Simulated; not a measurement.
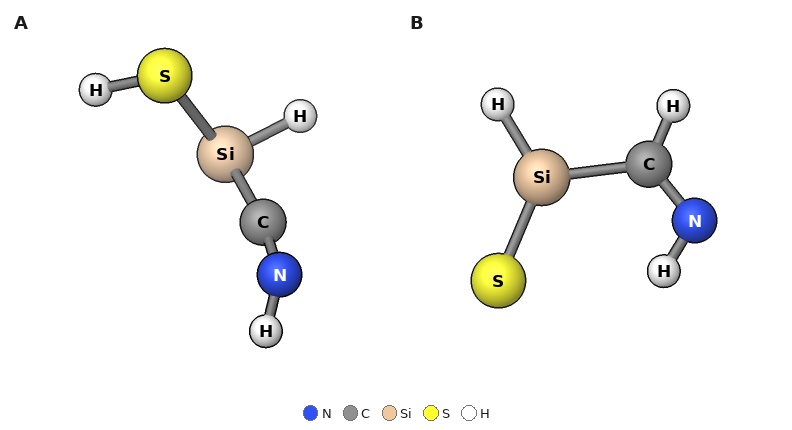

2 stationary structures of one formula. Geometries: PBE-D4/def2-SVP. Electronic energies: PBE-D4/def2-SVP, without zero-point energy. No frequency run is at hand to confirm each as a minimum. Each is one conformer, not always the lowest.

Question: Which is lowest in energy, and by how much?

Answer: B is lowest (Cs); A lies 72.2 kJ/mol above it (C1).

Of two timed runs behind this (inputs of 7 atoms), the shorter needed 21 s of wall time and the longer 22 s, on 2 threads of Arm Neoverse V1. The hosts were shared, so the times are rough. The program was a development build.
